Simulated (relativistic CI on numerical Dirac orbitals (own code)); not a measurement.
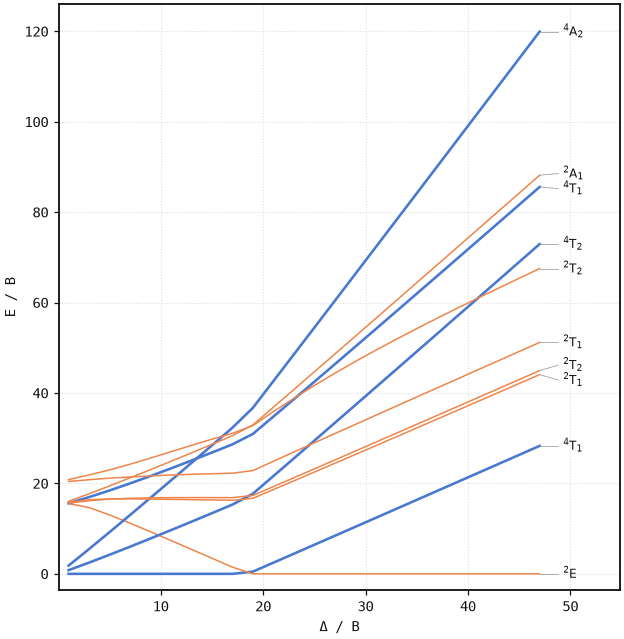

Term energies above the ground term against the cubic field splitting, with B = 350 cm⁻¹, C = 1,310 cm⁻¹. Parametric ligand-field model of a d shell (Racah B and C, crystal field, no spin-orbit coupling), computed by exact diagonalisation. Parity subscripts are left off.

Question: For which dⁿ configuration and site is this Tanabe–Sugano diagram drawn?

Answer: d⁷ in an octahedral field (d³ in a tetrahedral field gives the same diagram). The ground state changes: ⁴T₁ from Δ/B = 1.00, then ²E from Δ/B = 19.0. This is a change of spin, from S = 1.5 to S = 0.5, between Δ/B = 17.0 and Δ/B = 19.0. At Δ/B = 17.0 the lowest spin-allowed transitions from ⁴T₁ go to ⁴T₂ at 5,360 cm⁻¹ (1870 nm), ⁴T₁ at 10,000 cm⁻¹ (998 nm) and ⁴A₂ at 11,300 cm⁻¹ (884 nm).
